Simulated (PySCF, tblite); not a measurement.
# C₂H₂F₆Ge: Lewis adducts

Aim: compute the Lewis adducts of C₂H₂F₆Ge (`F[C](F)(F)[GeH2][C](F)(F)F`).

Computed with tblite 0.8.0 and PySCF 2.14.0 and routines of our own; the level stands in each step. Atoms count from 0.

## Step 1: The system as given

11 atoms, charge 0, multiplicity 1; geometry from: start built from the parent or by distance geometry.

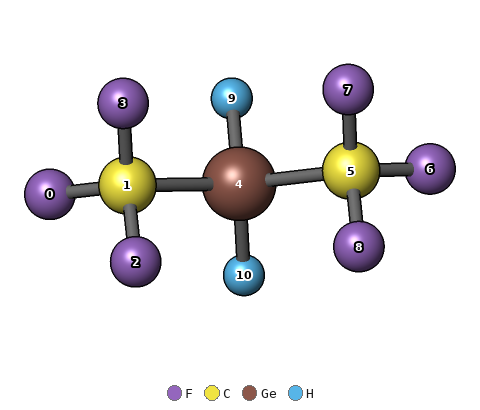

The starting geometry (fluorine purple, carbon yellow, germanium brown, hydrogen blue).

## Step 2: Relaxing the molecule with GFN2-xTB

The job: settings as JSON, then the geometry in Å.

```
{"job": {"kind": "relax", "xc": "GFN2-xTB", "basis": "xTB"}, "charge": 0, "multiplicity": 1}
F     -2.715400     0.315300     0.251400
C     -1.489700     0.602900    -0.280900
F     -1.152200     1.914600    -0.032800
F     -1.476700     0.355400    -1.636600
Ge    -0.162900    -0.538800     0.629400
C      1.597900    -0.160800    -0.107900
F      2.540100    -0.958700     0.516700
F      1.631100    -0.405000    -1.451800
F      1.933200     1.160700     0.121800
H     -0.519400    -2.026600     0.374100
H     -0.175300    -0.253600     2.134500
```

The run is started by

```sh
OMP_NUM_THREADS=1 python redox_run.py task.json out
```

One launch serves the whole session: the jobs run in the order shown.

What it wrote:

```text
step      E/eV     max force
  0    -969.03989    1.907
  1    -969.24784    1.006
  2    -969.34491    0.798
  3    -969.36996    0.392
  4    -969.38045    0.208
  5    -969.38397    0.249
  6    -969.39284    0.298
  7    -969.39574    0.161
  8    -969.39707    0.108
  9    -969.39779    0.081
 10    -969.39859    0.097
 11    -969.39909    0.086
 12    -969.39932    0.055
 13    -969.39939    0.023
 14    -969.39941    0.015
 15    -969.39943    0.013
 16    -969.39944    0.014
 17    -969.39945    0.014
 18    -969.39947    0.013
 19    -969.39948    0.011
 20    -969.39949    0.009
```

Step by step:

```csv
step,energy from step 0 (eV),largest force (eV/Å)
0,0.0000,1.9068
1,-0.2079,1.0060
2,-0.3050,0.7976
3,-0.3301,0.3924
4,-0.3406,0.2076
5,-0.3441,0.2492
6,-0.3529,0.2984
7,-0.3559,0.1613
8,-0.3572,0.1078
9,-0.3579,0.0813
10,-0.3587,0.0970
11,-0.3592,0.0865
12,-0.3594,0.0549
13,-0.3595,0.0230
14,-0.3595,0.0148
15,-0.3595,0.0127
16,-0.3596,0.0136
17,-0.3596,0.0145
18,-0.3596,0.0132
19,-0.3596,0.0112
20,-0.3596,0.0090
```

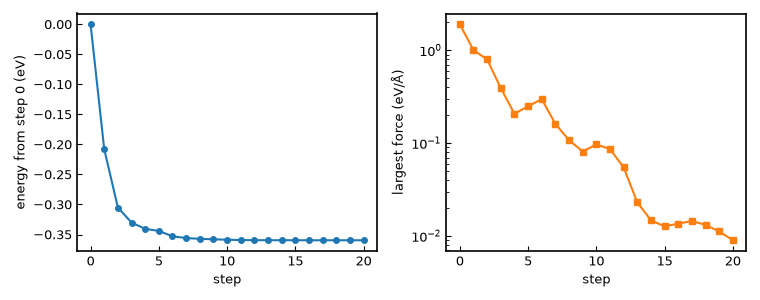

Energy and largest force along the relaxation.

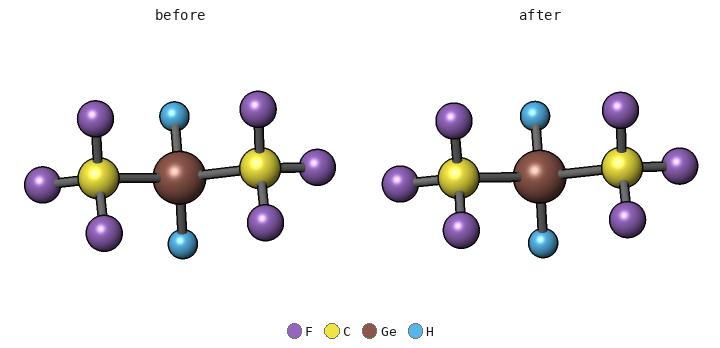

Before and after, at one scale.

Close pairs (by a distance rule), those that changed most:

```csv
bond,before (Å),after (Å),change (Å)
Ge4–C5,1.946,2.015,+0.069
Ge4–H9,1.551,1.497,-0.054
C5–F8,1.383,1.339,-0.044
C5–F6,1.384,1.342,-0.042
C1–Ge4,1.973,2.014,+0.041
C1–F3,1.378,1.338,-0.040
C1–F2,1.377,1.339,-0.038
Ge4–H10,1.532,1.497,-0.034
```

The final coordinates are the input of the step that follows.

## Step 3: Infrared spectrum with GFN2-xTB

The job: settings as JSON, then the geometry in Å.

```
{"job": {"kind": "ir", "xc": "GFN2-xTB", "basis": "xTB"}, "charge": 0, "multiplicity": 1}
F     -2.746866     0.394730     0.179422
C     -1.496633     0.597189    -0.262879
F     -1.217762     1.891738    -0.066229
F     -1.511639     0.386383    -1.584486
Ge    -0.179664    -0.600757     0.679511
C      1.628628    -0.169402    -0.097452
F      2.594124    -0.915588     0.459982
F      1.672502    -0.395016    -1.416207
F      1.960431     1.112250     0.101843
H     -0.514487    -2.030261     0.385366
H     -0.177786    -0.265926     2.139064
```

What it wrote:

```text
mode    cm-1     km/mol
  1      -7.7      0.00
  2      24.2      1.47
  3      50.7      3.45
  4     154.9      2.95
  5     158.6      0.01
  6     159.6      2.19
  7     227.3      0.19
  8     294.3     32.81
  9     308.2     36.67
 10     406.2     71.56
 11     444.9      0.00
 12     449.8     13.45
 13     464.9      0.59
 14     481.2      4.60
 15     599.4      0.30
 16     621.3    234.21
 17     641.4      8.38
 18     647.9      1.20
 19     757.9    114.68
 20    1022.5    135.25
 21    1042.0      0.32
 22    1049.3    254.28
 23    1055.5    436.55
 24    1085.6    212.85
 25    1093.2    152.11
 26    2006.6     92.11
 27    2075.1    315.13
ZPE 103.657  H(298)-E 134.774  G(298)-E 6.630 kJ/mol  S 429.80 J/(mol K)
```

Which atoms move in the most intense modes:

```csv
cm⁻¹,km/mol,atoms
621,234.2,"H10 44 %, H9 39 %"
758,114.7,"H10 49 %, H9 48 %"
1022,135.2,"C5 34 %, C1 34 %"
1049,254.3,"C1 35 %, C5 35 %, F0 11 %, F6 11 %"
1056,436.6,"C1 36 %, C5 34 %"
1086,212.8,"C5 36 %, C1 29 %"
1093,152.1,"C1 36 %, C5 29 %"
2075,315.1,"H9 49 %, H10 49 %"
```

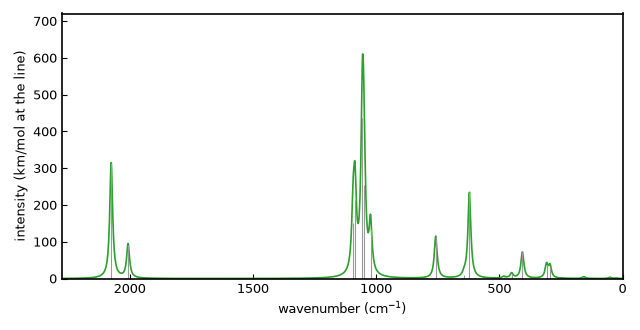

The infrared spectrum from these modes, unscaled. Lines are broadened to a width of 14 cm⁻¹ (Lorentzian).

## Step 4: Optimising the geometry at PBE0-D3(BJ)/ma-def2-SVP

Settings changed since step 3:

```diff
@@ -1,2 +1,2 @@
-{"job": {"kind": "ir", "xc": "GFN2-xTB", "basis": "xTB"}, "charge": 0, "multiplicity": 1}
+{"job": {"xc": "PBE0", "basis": "ma-def2-SVP", "d3": "d3bj", "grid": 1, "kind": "geom"}, "charge": 0, "multiplicity": 1}
 F     -2.746866     0.394730     0.179422
```

What it wrote:

```text
step   0  E = -2751.81983556  max force = 0.011104
step   1  E = -2751.82054812  max force = 0.002920
step   2  E = -2751.82068496  max force = 0.001258
step   3  E = -2751.82052526  max force = 0.003178
step   4  E = -2751.82072542  max force = 0.001121
step   5  E = -2751.82071172  max force = 0.000819
step   6  E = -2751.82077042  max force = 0.000472
step   7  E = -2751.82077041  max force = 0.000200
optimisation converged
```

It took 2.3 min on 1 thread of Arm Neoverse V2, shared host; peak memory 0.8 GiB.

The steps of the relaxation: (the energy doesn't fall at every step)

```csv
step,energy from step 0 (eV),largest force component (eV/Å)
0,0.0000,0.5710
1,-0.0194,0.1502
2,-0.0231,0.0647
3,-0.0188,0.1634
4,-0.0242,0.0576
5,-0.0238,0.0421
6,-0.0254,0.0243
7,-0.0254,0.0103
```

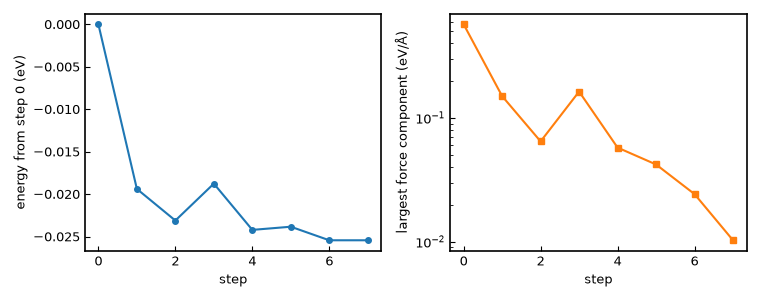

Energy and force, step by step.

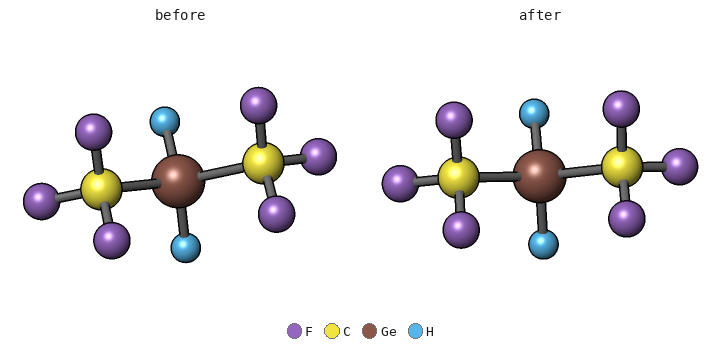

Before and after, at one scale.

Distances of close pairs at the start and the end, largest changes first:

```csv
bond,before (Å),after (Å),change (Å)
Ge4–H10,1.497,1.528,+0.030
Ge4–H9,1.497,1.528,+0.030
Ge4–C5,2.015,2.006,-0.009
C1–Ge4,2.014,2.006,-0.009
C1–F2,1.339,1.338,-0.001
C5–F7,1.339,1.338,-0.001
C5–F8,1.339,1.338,-0.000
F0–C1,1.342,1.342,+0.000
```

The end geometry:

```csv
atom,x (Å),y (Å),z (Å)
F0,-2.7620,0.0765,0.1084
C1,-1.5363,0.4289,-0.3094
F2,-1.4110,1.7467,-0.1147
F3,-1.4861,0.2118,-1.6293
Ge4,-0.1284,-0.6109,0.6703
C5,1.6350,0.0147,-0.0528
F6,2.6515,-0.6103,0.5609
F7,1.7556,-0.2217,-1.3642
F8,1.8031,1.3292,0.1348
H9,-0.3075,-2.0956,0.3579
H10,-0.2013,-0.2652,2.1568
```

```csv
at the end point,value
point group (found at 0.08 Å tolerance),C2v
"rotational constants (GHz, main isotopes)","1.963, 0.788, 0.707"
dipole moment (D),2.53
```

## Step 5: Optimising the geometry with GFN2-xTB

This step treats C3H9N, `CN(C)C`.

The job: settings as JSON, then the geometry in Å.

```
{"job": {"kind": "relax", "xc": "GFN2-xTB", "basis": "xTB"}, "charge": 0, "multiplicity": 1}
N      0.022400     0.002400     0.044000
C      0.188300     1.382500     0.263400
C     -1.256200    -0.559500     0.221500
C      1.087000    -0.807000    -0.290000
H     -0.445300     1.957100    -0.409200
H     -0.172600     1.592000     1.315800
H      1.270100     1.653800     0.164700
H     -1.981500     0.048900    -0.399100
H     -1.367200    -1.629900     0.014200
H     -1.625900    -0.393400     1.276800
H      1.155500    -1.025400    -1.376100
H      1.066200    -1.847300     0.196200
H      2.050300    -0.373400     0.063800
```

What it wrote:

```text
step      E/eV     max force
  0    -378.28571    2.984
  1    -378.48177    0.671
  2    -378.52160    0.421
  3    -378.54167    0.318
  4    -378.55685    0.230
  5    -378.56017    0.157
  6    -378.56321    0.165
  7    -378.56526    0.105
  8    -378.56669    0.098
  9    -378.56746    0.097
 10    -378.56826    0.103
 11    -378.56946    0.118
 12    -378.57129    0.130
 13    -378.57389    0.180
 14    -378.57791    0.241
 15    -378.58467    0.324
 16    -378.59480    0.448
 17    -378.61788    0.647
 18    -378.64105    0.497
 19    -378.66146    0.441
 20    -378.67783    0.395
 21    -378.69303    0.396
 22    -378.73732    0.392
 23    -378.75539    0.279
 24    -378.77222    0.273
 25    -378.78082    0.296
 26    -378.78803    0.213
 27    -378.79410    0.166
 28    -378.79828    0.142
 29    -378.80216    0.156
 30    -378.80537    0.162
 31    -378.80835    0.132
 32    -378.81143    0.130
 33    -378.81563    0.153
 34    -378.82185    0.211
 35    -378.82942    0.282
 36    -378.83693    0.305
 37    -378.84611    0.272
 38    -378.85793    0.291
 39    -378.87232    0.306
 40    -378.88684    0.275
 41    -378.89754    0.252
 42    -378.90323    0.154
 43    -378.90148    0.250
 44    -378.90695    0.082
 45    -378.90756    0.049
 46    -378.90811    0.044
 47    -378.90826    0.040
 48    -378.90852    0.030
 49    -378.90890    0.034
 50    -378.90908    0.035
 51    -378.90926    0.038
 52    -378.90942    0.036
 53    -378.90959    0.028
 54    -378.90972    0.027
 55    -378.90980    0.023
 56    -378.90986    0.019
 57    -378.90991    0.014
 58    -378.90994    0.010
 59    -378.90995    0.008
```

Relaxation path: (not every step is listed)

```csv
step,energy from step 0 (eV),largest force (eV/Å)
0,0.0000,2.9843
1,-0.1961,0.6712
2,-0.2359,0.4207
3,-0.2560,0.3180
4,-0.2711,0.2295
5,-0.2745,0.1569
6,-0.2775,0.1649
7,-0.2796,0.1048
8,-0.2810,0.0980
12,-0.2856,0.1299
16,-0.3091,0.4484
20,-0.3921,0.3954
24,-0.4865,0.2726
28,-0.5126,0.1422
32,-0.5257,0.1295
36,-0.5512,0.3053
40,-0.6011,0.2754
44,-0.6212,0.0819
48,-0.6228,0.0304
52,-0.6237,0.0358
54,-0.6240,0.0267
55,-0.6241,0.0228
56,-0.6241,0.0194
57,-0.6242,0.0142
58,-0.6242,0.0100
59,-0.6242,0.0081
```

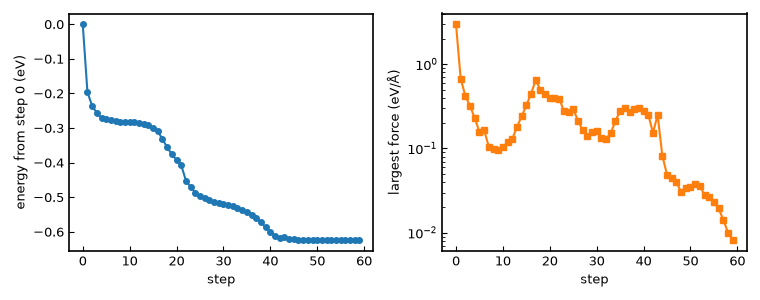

Energy and largest force along the relaxation.

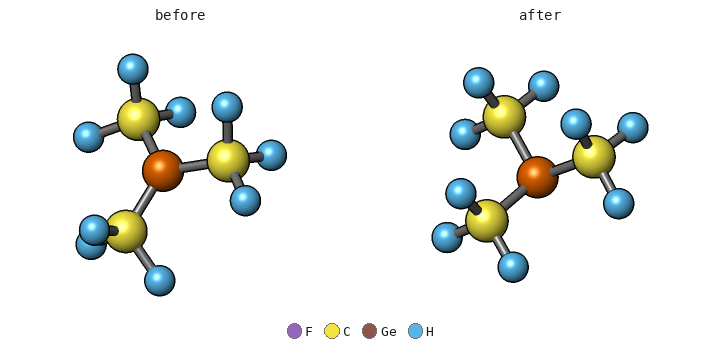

Before and after, at one scale.

Distances of close pairs at the start and the end, largest changes first:

```csv
bond,before (Å),after (Å),change (Å)
N0–C3,1.378,1.447,+0.069
C3–H11,1.148,1.089,-0.060
C1–H5,1.132,1.089,-0.043
C2–H9,1.130,1.089,-0.041
N0–C1,1.407,1.447,+0.040
N0–C2,1.408,1.447,+0.039
C1–H6,1.120,1.089,-0.030
C2–H7,1.132,1.102,-0.030
```

The end geometry stands in the next job.

## Step 6: Infrared spectrum with GFN2-xTB

The job: settings as JSON, then the geometry in Å.

```
{"job": {"kind": "ir", "xc": "GFN2-xTB", "basis": "xTB"}, "charge": 0, "multiplicity": 1}
N      0.133559    -0.108427     0.525701
C      0.217638     1.328902     0.381195
C     -1.225913    -0.575934     0.359059
C      1.038401    -0.778696    -0.383103
H     -0.057511     1.672510    -0.629542
H     -0.449673     1.800241     1.100985
H      1.237443     1.649066     0.590462
H     -1.636860    -0.348864    -0.638311
H     -1.253512    -1.654409     0.507768
H     -1.859009    -0.105821     1.110457
H      0.802057    -0.583715    -1.441993
H      0.989304    -1.852551    -0.209620
H      2.055300    -0.441328    -0.187106
```

What it wrote:

```text
mode    cm-1     km/mol
  1     217.9      0.00
  2     236.2      0.25
  3     237.7      0.26
  4     372.2     11.41
  5     422.6      0.65
  6     423.9      0.65
  7     872.0     20.79
  8    1025.1      0.00
  9    1060.1      8.65
 10    1060.6      8.14
 11    1080.4      9.04
 12    1080.6      9.15
 13    1190.3     15.65
 14    1276.1      4.99
 15    1277.3      5.18
 16    1412.8      2.85
 17    1412.9      2.86
 18    1429.2      0.01
 19    1486.5      2.32
 20    1486.9      4.09
 21    1487.1      3.85
 22    1495.7      1.67
 23    1495.8      1.62
 24    1505.1     10.60
 25    2832.0     25.89
 26    2832.6     26.29
 27    2847.6    245.80
 28    3008.4      2.01
 29    3013.8      6.27
 30    3015.1     14.44
 31    3017.0     26.87
 32    3018.6     82.09
 33    3020.3    107.11
ZPE 308.940  H(298)-E 326.087  G(298)-E 239.444 kJ/mol  S 290.60 J/(mol K)
```

Which atoms move in the most intense modes:

```csv
cm⁻¹,km/mol,atoms
872,20.8,"C2 23 %, C3 23 %, C1 23 %, N0 11 %"
1190,15.7,"N0 22 %, H4 10 %"
2832,25.9,"H4 61 %, H7 28 %"
2833,26.3,"H10 56 %, H7 33 %"
2848,245.8,"H10 33 %, H7 32 %, H4 28 %"
3017,26.9,"H11 36 %, H12 20 %, H5 13 %, H8 13 %"
3019,82.1,"H5 29 %, H11 18 %, H8 17 %, H12 14 %"
3020,107.1,"H5 40 %, H11 28 %, H8 18 %"
```

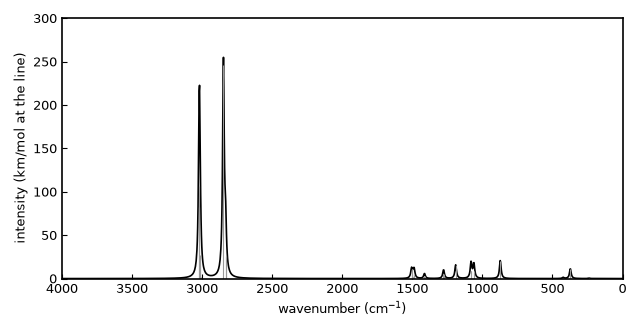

The infrared spectrum from these modes, unscaled. Lines are broadened to a width of 14 cm⁻¹ (Lorentzian).

## Step 7: Geometry optimisation at PBE0-D3(BJ)/ma-def2-SVP

This step treats C₃H₉N, `CN(C)C`.

Settings changed since step 6:

```diff
@@ -1,2 +1,2 @@
-{"job": {"kind": "ir", "xc": "GFN2-xTB", "basis": "xTB"}, "charge": 0, "multiplicity": 1}
+{"job": {"xc": "PBE0", "basis": "ma-def2-SVP", "d3": "d3bj", "grid": 1, "kind": "geom"}, "charge": 0, "multiplicity": 1}
 N      0.133559    -0.108427     0.525701
```

What it wrote:

```text
step   0  E = -174.14174045  max force = 0.012452
step   1  E = -174.14294659  max force = 0.002112
step   2  E = -174.14296720  max force = 0.000127
step   3  E = -174.14296228  max force = 0.000176
step   4  E = -174.14296642  max force = 0.000159
optimisation converged
```

It took 17 s on 1 thread of Arm Neoverse V2, shared host.

Relaxation path:

```csv
step,energy from step 0 (eV),largest force component (eV/Å)
0,0.0000,0.6403
1,-0.0328,0.1086
2,-0.0334,0.0065
3,-0.0332,0.0091
4,-0.0334,0.0082
```

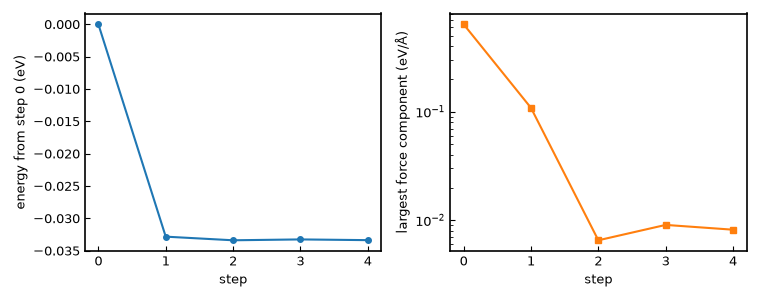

Energy and largest force along the relaxation.

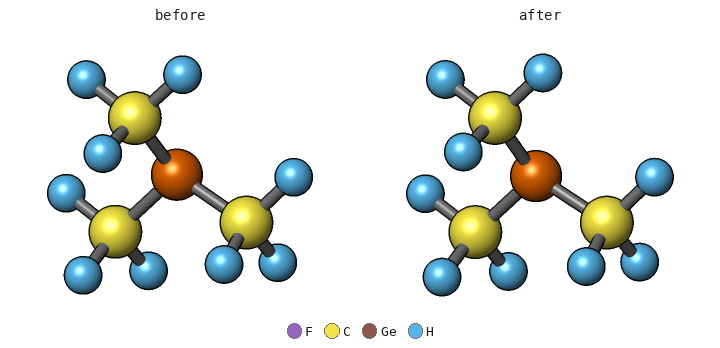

Before and after, at one scale.

Close pairs (by a distance rule), those that changed most:

```csv
bond,before (Å),after (Å),change (Å)
C3–H10,1.102,1.115,+0.013
C2–H7,1.102,1.115,+0.013
C1–H4,1.102,1.115,+0.013
C1–H5,1.089,1.101,+0.012
C3–H11,1.089,1.101,+0.012
C2–H8,1.089,1.101,+0.012
C1–H6,1.089,1.101,+0.012
C3–H12,1.089,1.101,+0.012
```

Where it ended (Å):

```xyz
13

N     0.12634   -0.10004    0.49399
C     0.21673    1.33276    0.38437
C    -1.22513   -0.57991    0.36527
C     1.04031   -0.77999   -0.38677
H    -0.07802    1.71232   -0.62203
H    -0.43751    1.81242    1.12852
H     1.24816    1.66441    0.57961
H    -1.66479   -0.38067   -0.64009
H    -1.26004   -1.66673    0.53695
H    -1.87200   -0.09958    1.11543
H     0.81962   -0.60255   -1.46546
H     1.00105   -1.86591   -0.21034
H     2.07151   -0.44518   -0.19587
```

```csv
at the end point,value
point group (found at 0.08 Å tolerance),C3v
"rotational constants (GHz, main isotopes)","8.761, 8.760, 4.941"
dipole moment (D),0.52
```

## Step 8: Single point (C₂H₂F₆Ge): wB97X-D3(BJ)/ma-def2-SVP

Geometry: PBE0-D3(BJ)/ma-def2-SVP.

The job: settings as JSON, then the geometry in Å.

```
{"job": {"kind": "sp", "xc": "wB97X", "basis": "ma-def2-SVP", "d3": "d3bj", "grid": 2}, "charge": 0, "multiplicity": 1}
F     -2.761977     0.076504     0.108356
C     -1.536326     0.428853    -0.309364
F     -1.410979     1.746708    -0.114741
F     -1.486078     0.211823    -1.629252
Ge    -0.128448    -0.610869     0.670271
C      1.634968     0.014712    -0.052835
F      2.651474    -0.610308     0.560879
F      1.755646    -0.221671    -1.364246
F      1.803060     1.329176     0.134827
H     -0.307538    -2.095585     0.357897
H     -0.201333    -0.265241     2.156779
```

What it wrote:

```text
coarse grid: 54520 points
cycle   1  E = -2752.4434925637  dE =  8.613e-01  |g| = 1.270e+00  |ddm| = 3.703e+00
cycle   2  E = -2752.4561080563  dE = -1.262e-02  |g| = 1.370e+00  |ddm| = 2.096e+00
cycle   3  E = -2752.7480710458  dE = -2.920e-01  |g| = 7.934e-02  |ddm| = 1.014e+00
cycle   4  E = -2752.7492384652  dE = -1.167e-03  |g| = 2.782e-02  |ddm| = 9.751e-02
cycle   5  E = -2752.7494215406  dE = -1.831e-04  |g| = 7.552e-03  |ddm| = 4.637e-02
cycle   6  E = -2752.7494324342  dE = -1.089e-05  |g| = 2.694e-03  |ddm| = 1.196e-02
cycle   7  E = -2752.7494340302  dE = -1.596e-06  |g| = 7.665e-04  |ddm| = 5.081e-03
final grid: 115824 points
cycle   8  E = -2752.7494036419  dE = -8.607e-08  |g| = 7.596e-04  |ddm| = 1.751e-03
cycle   9  E = -2752.7494036313  dE =  1.060e-08  |g| = 8.427e-04  |ddm| = 1.100e-03
cycle  10  E = -2752.7494037390  dE = -1.077e-07  |g| = 3.266e-05  |ddm| = 5.034e-04
cycle  11  E = -2752.7494037397  dE = -6.653e-10  |g| = 1.786e-05  |ddm| = 1.062e-04
converged SCF energy = -2752.7494037397
```

Wall time 15 s (1 thread of Arm Neoverse V2, shared host); peak memory 0.95 GiB.

[end of part 1 of 4]
